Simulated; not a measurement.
# BFH (SMILES [BH]F) (doublet): what the fields show

The calculation's input:

```
crystal:
  periodic: [false, false, false]
  atoms:
    - {symbol: B, position_ang: [0.077386, -0.459523, 0.722174]}
    - {symbol: F, position_ang: [-1.124730, -0.827230, 0.349675]}
    - {symbol: H, position_ang: [0.250274, 0.215693, 1.733591]}
basis:
  gaussian:
    orbitals: def2-TZVPD
hamiltonian:
  xc: {name: PBE0}
output: {forces: true, orbitals: {seedname: orbitals}}
magnetization:
  spin_polarized: true
  initial_magnetization: 1
```

Launched as:

```sh
dft run input.yaml --threads 1 --pin off --max-ram 2610MiB --events-out events.jsonl --progress --plain --runs-dir runs
```

Geometry: PBE-D3(BJ)/def2-SVP.

Method: isolated molecule in a Gaussian basis; Kohn-Sham density functional theory, functional PBE0.

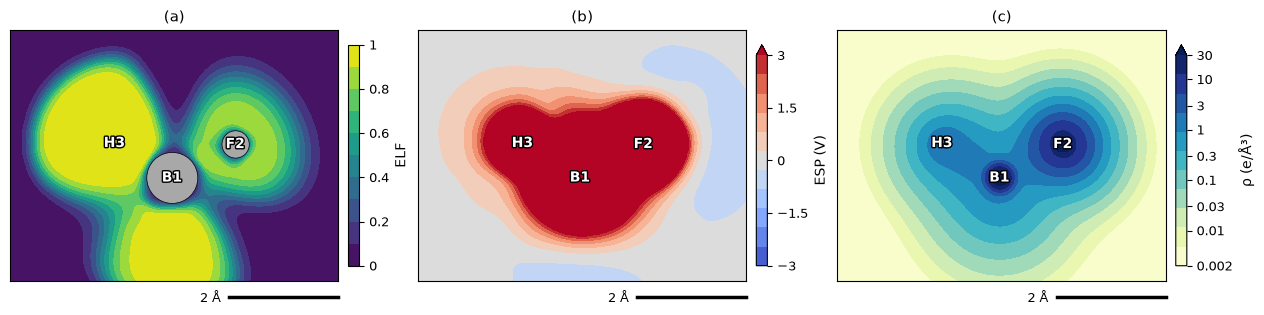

Figure 1. (a) electron localisation function; (b) molecular electrostatic potential; (c) total electron density on the molecular plane. Grey discs cover the atomic cores in the ELF map.

> What does the map show?

- Atoms in the plane: B, F and H.
- B–F (1.31 Å): the density is about 2.3 e/Å³ at the midpoint; the ELF peaks at about 0.85 between the atoms, as expected for a shared but strongly polarised pair.
- B–H (1.23 Å): the density is about 1.2 e/Å³ at the midpoint; the ELF climbs to about 1 towards the hydrogen, as it does in any bond to H: a covalent bond by its length.
- The ELF also peaks beside B1 and F2, away from the bonds: non-bonding electrons, paired or unpaired.
- In this plane, outside the dense part of the molecule, the potential is most negative (−0.5 V) near F2.

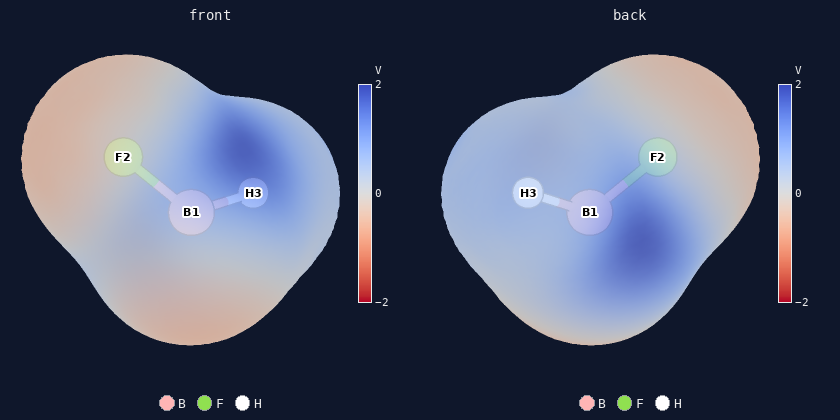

Figure 2. The molecular electrostatic potential painted on the density surface at 0.002 e/bohr³, seen from the front and from behind; red is negative and blue positive.

> Which sites attract a positive test charge, and which a negative one?

A positive charge is drawn to the negative regions and a negative charge to the positive ones. The most negative region (about −0.5 V) lies over H3, the most positive (about +1.8 V) over B1.

> What dipole moment does the calculation give?

Its dipole moment is 0.62 D.

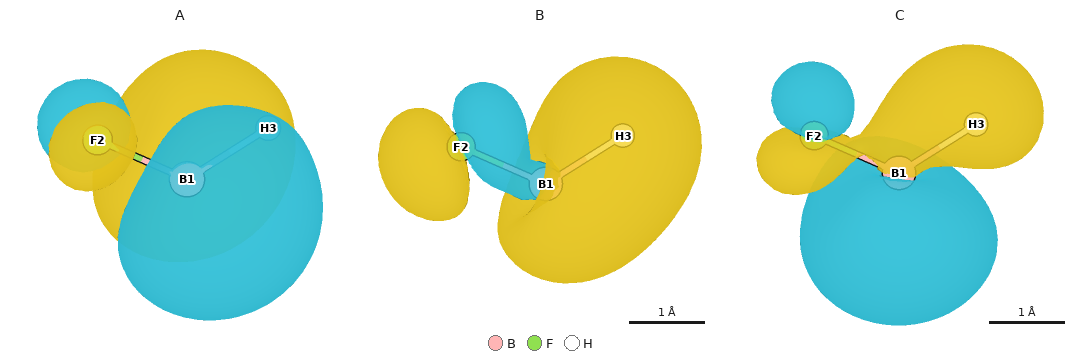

Figure 3. Three frontier orbitals at ±0.1 Å⁻³ᐟ² (yellow and cyan are the two phases), in no order.

> Which picture is the HOMO−1, the HOMO and the LUMO? All are α orbitals.

B is the HOMO−1 (α) (−12.21 eV). It lies mainly on B1 (about 45 %), H3 (about 30 %) and F2 (about 20 %); it is symmetric in the molecular plane (an in-plane orbital: σ, lone-pair or in-plane π type). C is the HOMO (α) (−6.30 eV). It lies mainly on B1 (about 75 %), H3 (about 15 %) and F2 (about 10 %); it is symmetric in the molecular plane (an in-plane orbital: σ, lone-pair or in-plane π type). A is the LUMO (α) (−1.57 eV). It lies mainly on B1 (about 80 %), F2 (about 10 %) and H3 (about 10 %); it changes sign across the molecular plane (π type).

> What is the gap between the highest occupied and lowest empty α orbitals?

4.73 eV between the orbital energies.

Run time: the run behind this (3 atoms in its input) took 3.6 s (wall time) on one thread of Intel Xeon at 2.5 GHz (Skylake/Cascade Lake). The host was shared with other jobs. The program was a development build.
